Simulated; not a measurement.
# Single-point calculation, with input and output: Eu$_{3}$LuPt$_{8}$ (part 1 of 2)

- system: Eu$_{3}$LuPt$_{8}$ (12 atoms in the cell)
- method: DFT PBE, scalar-relativistic, plane waves, PAW, spin-polarised

It belongs to a series of runs on one base structure; here: search for the state of the open shells. Figures and captions count atoms from 1; the log counts them from 0 in places.

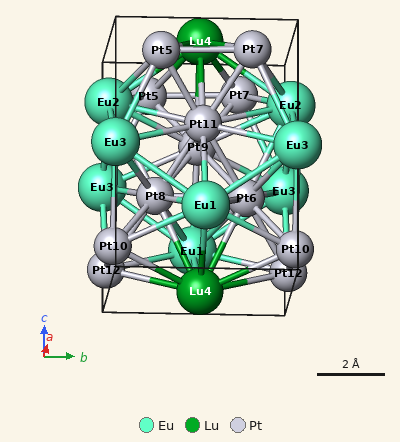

*The input geometry (ball-and-stick view of the cell of the calculation, seen at an oblique angle; atoms are numbered from 1 in the order of the input). An atom can appear more than once, as a periodic image.*

Near neighbours in the periodic cell (some may lie outside the picture): Eu has 2 Eu at 3.32 to 3.37 Å, 2 Lu at 3.35 to 3.40 Å and 12 Pt at 3.14 to 3.27 Å; Eu has 4 Eu at 3.32 to 3.37 Å and 12 Pt at 3.17 to 3.27 Å; Lu has 4 Eu at 3.35 to 3.40 Å and 12 Pt at 3.19 to 3.25 Å; Pt has 4 Eu at 3.17 to 3.27 Å, 2 Lu at 3.20 to 3.25 Å and 6 Pt at 2.70 to 2.79 Å; Pt has 5 Eu at 3.14 to 3.27 Å, 1 Lu at 3.19 to 3.23 Å and 6 Pt at 2.68 to 2.79 Å.

The input
```yaml
crystal:
  lattice:
    - [0.0, -3.8760548585, 3.8760548585]
    - [0.0, 3.8760548585, 3.8760548585]
    - [-7.7521097169, 0.0, 0.0]
  atoms:
    - { symbol: Eu, position: [-0.0045088721, 0.4940393183, 0.2535767211], spin: -6.0 }
    - { symbol: Eu, position: [0.4996093126, -0.0017276143, 0.7496096609], spin: 6.0 }
    - { symbol: Eu, position: [-0.0047107063, -0.000960022, 0.5003496238], spin: -6.0 }
    - { symbol: Lu, position: [0.4996339704, 0.4980515354, -0.0014459762] }
    - { symbol: Pt, position: [-0.0002199004, 0.2493266866, 0.869208838] }
    - { symbol: Pt, position: [0.502500497, 0.7495676529, 0.3751613978] }
    - { symbol: Pt, position: [-0.0024050862, 0.7499366429, 0.8791500219] }
    - { symbol: Pt, position: [0.5056447689, 0.2517139789, 0.3763990363] }
    - { symbol: Pt, position: [0.2475329657, 0.502026051, 0.6238829159] }
    - { symbol: Pt, position: [0.751754019, 0.001325591, 0.1273112452] }
    - { symbol: Pt, position: [0.7423798007, 0.4972106815, 0.624595459] }
    - { symbol: Pt, position: [0.2438482198, 0.0014280836, 0.1262581611] }
basis:
  ecutwfc: 420
kpoints:
  mp_grid: { grid: [4, 4, 4], shift: [0.0, 0.0, 0.0] }
hamiltonian:
  xc: pbe
scf:
  occupations: { method: gaussian, width: 0.05 }
output:
  forces: true
  stress: true
  eigenvalues: true
  populations: true
  hubbard: { sites: [{ species: Eu, l: f }] }
magnetization:
  spin_polarized: true
```

Machine: 8 threads of Intel Xeon @ 2.50GHz (Skylake/Cascade Lake), 32 GiB of memory available, shared host.

Run as:
```bash
dft run input.yaml --threads 8 --pin off --max-ram 14336MiB --backend cpu --events-out ev --progress --plain --runs-dir out
```

Output
```
Warning: where an SCF of this run starts from atoms to list the orders of its open shells, Eu (sites 0, 2, from 0) starts with -6.32 μB on its 4f shell, in the place of the -6.00 μB that the deck gives it: an open f shell starts with all that it can hold by Hund's first rule. To start from spheres of the given moment, type scf.initial_density.shell_occupations: []
Warning: where an SCF of this run starts from atoms to list the orders of its open shells, Eu (site 1, from 0) starts with 6.32 μB on its 4f shell, in the place of the 6.00 μB that the deck gives it: an open f shell starts with all that it can hold by Hund's first rule. To start from spheres of the given moment, type scf.initial_density.shell_occupations: []
Eu: projections on atomic orbitals take those of the free atom [Kr 4d10] 4f7 5s2 5p6 5d0 6s2, of charge +0.00 (hamiltonian.pseudopotentials.projection_atoms); the dataset's partial waves leave at most 1.0e-3 of an orbital's norm unspanned inside its sphere
Lu: projections on atomic orbitals take those of the free atom [Kr 4d10] 4f14 5s2 5p6 5d1 6s2, of charge +0.00 (hamiltonian.pseudopotentials.projection_atoms); the dataset's partial waves leave at most 5.1e-5 of an orbital's norm unspanned inside its sphere
Engine: dft, x86_64-unknown-linux-gnu
Pseudopotentials: kind: paw
Pseudopotential: Eu, paw, valence charge 17, recommended cutoff 420 eV (normal), Eu.paw
Pseudopotential: Lu, paw, valence charge 25, recommended cutoff 420 eV (normal), Lu.paw
Pseudopotential: Pt, paw, valence charge 18, recommended cutoff 420 eV (normal), Pt.paw
Functional definition: PBE
  parameter kappa = 0.804
  parameter beta = 0.06672455060314922
  exchange = pbe_x(kappa = kappa, mu = beta*pi^2/3)
  correlation = pbe_c(beta = beta)
Crystal: 12 atoms, lattice volume = 232.932 Å³
Basis set: ecut = 420 eV, 4501 PW (Γ), exchange–correlation on 80×80×108 points (8 copies of the dense FFT grid, shifted against one another)
Bands: 143, of which v1, the nominal top of the filled ones, is band 110 counted from 1 (109 counted from 0)
Symmetry: 1 space group operations
Space group: P1 (ITA 1), of the structure as read, at distance tolerance 6.2e-5 Å
Magnetic group: BNS 1.1 (UNI 1), of the structure as read, at distance tolerance 6.2e-5 Å
k-points: 36 of 64 (time reversal used)
Non-local potential: Eu, projectors of the file, l = 0: 3, l = 1: 2, l = 2: 2, l = 3: 3
Non-local potential: Lu, projectors of the file, l = 0: 3, l = 1: 2, l = 2: 2, l = 3: 3
Non-local potential: Pt, projectors of the file, l = 0: 3, l = 1: 2, l = 2: 2, l = 3: 1
PAW form: soft (Blöchl's): semilocal exchange-correlation on the pseudo side does not see the compensation charge
PAW one-centre angular grid: Eu, 590 points (default); XC on 64 Gauss nodes
PAW one-centre angular grid: Lu, 590 points (default); XC on 64 Gauss nodes
PAW one-centre angular grid: Pt, 590 points (default); XC on 64 Gauss nodes
Initial density: superposition of atomic densities (chi_scale 0.1, normalization cell, long waves kept (reshape's long-wave potential 0.15 eV rms))
Starting moments: Σ|m| = 18 μB on 3 of 12 sites
Initial wavefunctions: pseudopotential atomic-orbital guess
Functional: x = pbe(κ = 0.804, μ = 0.2195149727645171), c = pbe(β = 0.06672455060314922)
SCF iter   1: F=—  HF=-141248.291564 eV  |F-HF|=—  |Δ(HF+E_count)|=         —  Δρ=9.77e-2 (↑9.56e-2 ↓9.77e-2)  dr2=2.56e2  dr2_m=5.18e-1  M=-6.083 μB ∫|m|=20.314 μB  β_m=0.30  ethr=3.10e-3  ⟨swp⟩=5.5  Hψ=41784  notcnv=0  defer=121
Mixer restart at iter 1: flushing history
preconditioner: auto → Kerker (q_TF=auto, 2.702 Å⁻¹)  [metal: Δε(μ)=0.001 eV  Ē_g=8.811 eV  σ=0.050 eV  W_gap=0.01  n_scr=90 (ndim 8)  ℏωp=29.0 eV  f_vac=0.000  D(μ)=24.08/eV (n_scr^D=318)]
spin=Collinear: Kerker preconditioning applied to the charge; magnetization (m = ρ↑ − ρ↓) channel mixes plain (no charge-response kernel on spin).
SCF iter   2: F=—  HF=-141229.322035 eV  |F-HF|=—  |Δ(HF+E_count)|=    1.90e1  Δρ=3.02e-2 (↑2.97e-2 ↓3.02e-2)  dr2=1.79e1  dr2_m=2.30e-1  M=-6.383 μB ∫|m|=20.015 μB  β_m=0.34  ethr=3.10e-3  ⟨swp⟩=4.1  Hψ=24928  notcnv=0  defer=1753
SCF iter   3: F=—  HF=-141227.476543 eV  |F-HF|=—  |Δ(HF+E_count)|=    1.85e0  Δρ=1.55e-2 (↑1.53e-2 ↓1.55e-2)  dr2=4.81e0  dr2_m=1.21e-1  M=-6.502 μB ∫|m|=20.044 μB  β_m=0.37  ethr=3.10e-3  ⟨swp⟩=2.4  Hψ=17495  notcnv=0  defer=1768
SCF iter   4: F=—  HF=-141227.340437 eV  |F-HF|=—  |Δ(HF+E_count)|=   1.36e-1  Δρ=9.40e-3 (↑8.97e-3 ↓9.40e-3)  dr2=1.72e0  dr2_m=6.79e-2  M=-6.560 μB ∫|m|=20.137 μB  β_m=0.59  ethr=2.19e-3  ⟨swp⟩=2.2  Hψ=19117  notcnv=0  defer=1792
SCF iter   5: F=—  HF=-141227.673790 eV  |F-HF|=—  |Δ(HF+E_count)|=   3.33e-1  Δρ=4.28e-3 (↑3.35e-3 ↓4.28e-3)  dr2=1.20e-1  dr2_m=8.94e-3  M=-6.672 μB ∫|m|=20.392 μB  β_m=0.58  ethr=7.83e-4  ⟨swp⟩=3.6  Hψ=25685  notcnv=0  defer=1785
SCF iter   6: F=—  HF=-141227.733791 eV  |F-HF|=—  |Δ(HF+E_count)|=   6.00e-2  Δρ=3.93e-3 (↑2.84e-3 ↓3.93e-3)  dr2=9.91e-2  dr2_m=6.62e-3  M=-6.725 μB ∫|m|=20.511 μB  β_m=0.79  ethr=5.45e-5  ⟨swp⟩=3.2  Hψ=25439  notcnv=0  defer=1779
SCF iter   7: F=—  HF=-141227.810426 eV  |F-HF|=—  |Δ(HF+E_count)|=   7.66e-2  Δρ=1.90e-3 (↑1.18e-3 ↓1.90e-3)  dr2=2.65e-2  dr2_m=1.35e-3  M=-6.770 μB ∫|m|=20.595 μB  β_m=0.89  ethr=4.51e-5  ⟨swp⟩=2.4  Hψ=19317  notcnv=0  defer=1746
SCF iter   8: F=—  HF=-141227.829958 eV  |F-HF|=—  |Δ(HF+E_count)|=   1.95e-2  Δρ=9.38e-4 (↑6.42e-4 ↓9.38e-4)  dr2=1.01e-2  dr2_m=2.92e-4  M=-6.808 μB ∫|m|=20.658 μB  β_m=0.95  ethr=1.21e-5  ⟨swp⟩=2.4  Hψ=18860  notcnv=0  defer=1746
SCF iter   9: F=—  HF=-141227.829320 eV  |F-HF|=—  |Δ(HF+E_count)|=   6.38e-4  Δρ=9.27e-4 (↑7.42e-4 ↓9.27e-4)  dr2=3.22e-3  dr2_m=6.47e-4  M=-6.811 μB ∫|m|=20.646 μB  β_m=0.74  ethr=4.61e-6  ⟨swp⟩=2.2  Hψ=19301  notcnv=0  defer=1741
SCF iter  10: F=—  HF=-141227.829057 eV  |F-HF|=—  |Δ(HF+E_count)|=   2.63e-4  Δρ=1.50e-4 (↑1.32e-4 ↓1.50e-4)  dr2=2.92e-4  dr2_m=2.98e-6  M=-6.809 μB ∫|m|=20.647 μB  β_m=0.87  ethr=1.46e-6  ⟨swp⟩=2.6  Hψ=17194  notcnv=0  defer=1739
SCF iter  11: F=—  HF=-141227.829075 eV  |F-HF|=—  |Δ(HF+E_count)|=   1.81e-5  Δρ=8.61e-5 (↑8.51e-5 ↓8.61e-5)  dr2=8.33e-5  dr2_m=2.99e-6  M=-6.810 μB ∫|m|=20.644 μB  β_m=0.89  ethr=1.33e-7  ⟨swp⟩=3.0  Hψ=19388  notcnv=0  defer=1740
SCF iter  12: F=—  HF=-141227.829055 eV  |F-HF|=—  |Δ(HF+E_count)|=   2.00e-5  Δρ=4.58e-5 (↑2.78e-5 ↓4.58e-5)  dr2=1.38e-5  dr2_m=7.36e-7  M=-6.809 μB ∫|m|=20.644 μB  β_m=0.82  ethr=3.79e-8  ⟨swp⟩=3.0  Hψ=20058  notcnv=0  defer=1740
SCF iter  13: F=—  HF=-141227.828749 eV  |F-HF|=—  |Δ(HF+E_count)|=   3.06e-4  Δρ=2.59e-5 (↑1.64e-5 ↓2.59e-5)  dr2=3.85e-6  dr2_m=3.61e-7  M=-6.809 μB ∫|m|=20.643 μB  β_m=0.81  ethr=6.28e-9  ⟨swp⟩=2.6  Hψ=18593  notcnv=0  defer=1740
SCF iter  14: F=—  HF=-141227.828749 eV  |F-HF|=—  |Δ(HF+E_count)|=   4.74e-7  Δρ=1.26e-5 (↑8.26e-6 ↓1.26e-5)  dr2=2.13e-6  dr2_m=4.56e-8  M=-6.809 μB ∫|m|=20.643 μB  β_m=0.79  ethr=1.75e-9  ⟨swp⟩=3.0  Hψ=20791  notcnv=0  defer=1740
SCF iter  15: F=—  HF=-141227.828749 eV  |F-HF|=—  |Δ(HF+E_count)|=   1.86e-7  Δρ=6.24e-6 (↑3.23e-6 ↓6.24e-6)  dr2=5.03e-7  dr2_m=1.33e-8  M=-6.809 μB ∫|m|=20.643 μB  β_m=0.83  ethr=9.66e-10  ⟨swp⟩=2.0  Hψ=16590  notcnv=0  defer=1740
SCF iter  16: F=—  HF=-141227.828749 eV  |F-HF|=—  |Δ(HF+E_count)|=   6.48e-8  Δρ=2.97e-6 (↑2.77e-6 ↓2.97e-6)  dr2=1.71e-7  dr2_m=1.48e-9  M=-6.809 μB ∫|m|=20.643 μB  β_m=0.78  ethr=2.29e-10  ⟨swp⟩=2.0  Hψ=17130  notcnv=0  defer=1740
SCF iter  17: F=—  HF=-141227.828749 eV  |F-HF|=—  |Δ(HF+E_count)|=   1.20e-8  Δρ=1.48e-6 (↑1.03e-6 ↓1.48e-6)  dr2=3.97e-8  dr2_m=5.28e-10  M=-6.809 μB ∫|m|=20.643 μB  β_m=0.75  ethr=7.78e-11  ⟨swp⟩=2.0  Hψ=17774  notcnv=0  defer=1740
SCF iter  18: F=—  HF=-141227.828749 eV  |F-HF|=—  |Δ(HF+E_count)|=   4.92e-9  Δρ=1.15e-6 (↑5.81e-7 ↓1.15e-6)  dr2=6.65e-9  dr2_m=6.16e-10  M=-6.809 μB ∫|m|=20.643 μB  β_m=0.87  ethr=1.80e-11  ⟨swp⟩=2.0  Hψ=17037  notcnv=0  defer=1740
SCF iter  19: F=—  HF=-141227.828749 eV  |F-HF|=—  |Δ(HF+E_count)|=   2.07e-9  Δρ=4.96e-7 (↑3.46e-7 ↓4.96e-7)  dr2=1.81e-9  dr2_m=1.05e-10  M=-6.809 μB ∫|m|=20.643 μB  β_m=0.87  ethr=3.02e-12  ⟨swp⟩=2.2  Hψ=18295  notcnv=0  defer=1740
SCF iter  20: F=—  HF=-141227.828749 eV  |F-HF|=—  |Δ(HF+E_count)|=   3.96e-9  Δρ=5.98e-6 (↑1.56e-6 ↓5.98e-6)  dr2=1.01e-7  dr2_m=2.01e-8  M=-6.809 μB ∫|m|=20.643 μB  β_m=0.94  ethr=1.00e-12  ⟨swp⟩=2.0  Hψ=17269  notcnv=0  defer=1740
SCF iter  21: F=-141227.828749 eV  HF=-141227.828749 eV  |F-HF|=6.82e-8  |Δ(HF+E_count)|=   1.16e-9  Δρ=4.75e-6 (↑6.99e-7 ↓4.75e-6)  dr2=6.55e-8  dr2_m=1.21e-8  M=-6.809 μB ∫|m|=20.643 μB  ethr=1.00e-12  ⟨swp⟩=12.0  Hψ=59532  notcnv=0
SCF 1 converged in 21 iterations: F = -141227.828749 eV  dr2 = 6.55e-8
  greatest PAW one-centre occupation: 1.000 electrons in one spin orbital (limit 2), on the Eu atom at site 0 (counted from 0), in its partial waves of l = 0
```

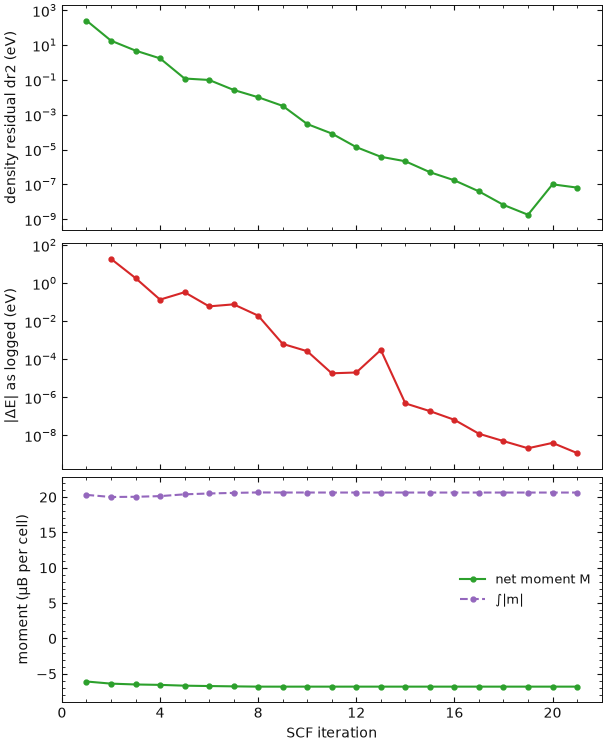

*Convergence of the self-consistent field: density residual dr2, size of the energy change and magnetic moment against the SCF iteration.*

The residual comes down, with one marked jump up, by a factor of about 60, at step 20. The net moment goes from −6.1 to −6.8 μB per cell.

```
WARN: an SCF from ferromagnetic starting moments (-6.52, -6.52, -6.53, 0.00, 0.00, 0.00, 0.00, 0.00, 0.00, 0.00, 0.00, 0.00 Bohr magnetons, atom by atom) was not made, by what the run has read of turns of its moments that order reads lower: the deck asks for what bars it, or types moments that do (magnetization.spin_polarized, in the input reference, names some of the keys), or the run goes by scf.lower_state_search: light, the default, which as a rule tries one only behind a close that has lost an order of both signs, or on which an open d or half-filled 4f shell of a PAW file has lost a moment that was set nearer to Hund's than to what is left; or, under a Hubbard U, one that names an f shell that the input leaves bare beside given moments, or a larger moment for a shell of low spin that is given one. standard, with a start from the atoms, tries one behind each close (in a relaxation, ahead of its steps or at their end). To set out from that order, type those moments (crystal.atoms[].spin; where shells were raised to Hund's moment, beside crystal.symmetry.detect: false) under scf.lower_state_search: light. The bands of the close that named these starting moments, or of the one ahead of a search that led to it (under cold or Methfessel-Paxton smearing those of the Gaussian ahead of it) read a cost of -12.07 meV for the turn to them, carried on from a small turn
SCF converged after 21 iterations
Magnetization: -6.8089 μB (106.5956 up, 113.4044 down)
Absolute magnetization: 20.6449 μB (∫|ρ↑−ρ↓|, with the PAW one-centre terms)
Spin contamination: 7.0492 ħ² per cell (⟨S²⟩ above its minimum at these occupations)
Per-site moments (μB) at R_I (Å): [(-6.650201930713449, 1.2966485742593323), (6.630899989001586, 1.3167840394508614), (-6.655633803699124, 1.3074113720386142), (-0.011404091395038441, 1.3157784557738617), (0.004747531032435476, 1.120598869024476), (0.0212031820080041, 1.12071921255609), (0.006637863812140081, 1.121523391272111), (0.02207812989342835, 1.106611695308371), (0.013695778350673277, 1.118976908480719), (0.021446875014816253, 1.11270262120553), (0.010553378797913857, 1.106611695308371), (0.022320320217353817, 1.11270262120553)]
Free energy (F): -141227.828749 eV
Harris-Foulkes:  -141227.828749 eV  (|F-HF|=6.82e-8)
Internal energy: -141227.814912 eV  (E = F + TS)
E sigma→0 (E₀):  -141227.821831 eV
Entropy (-TS):   -0.013837 eV (-1.153 meV/atom)
Fermi energy:    18.879078 eV
--- Per-component energies (eV) ---
  E_band       = -1169.709660
  E_kinetic    = 6596.442936
  E_local      = -25171.726617  (includes V_loc(G=0)·N_el)
  E_nonlocal   = 3556.071248
  E_hartree    = 9879.835846
  E_xc         = -2860.302513
  E_vxc        = -3310.426574  (∫ρ·V_xc dr)
  E_paw        = -102152.067583  (= ΣΔE_a)
  E_vpaw       = -2599.742077  (= ΣTr[D̂ρ^β])
  E_aug_tail   = 0.001530  (compensation charges beyond the density's cutoff)
  E_ewald      = -31076.069759
  E_smearing   = -0.013837  (= −TS)
  E_closure    = 0.000000  (closes the sum)
  Σ components = -141227.828749   (vs F -141227.828749, Δ=0.00e0)
```

The PBE single point behind this (12 atoms in its input) took 2 min of wall time on 8 threads of Intel Xeon Platinum 8259CL (Skylake/Cascade Lake). The machine was shared, so the time is rough. The program was a development build.
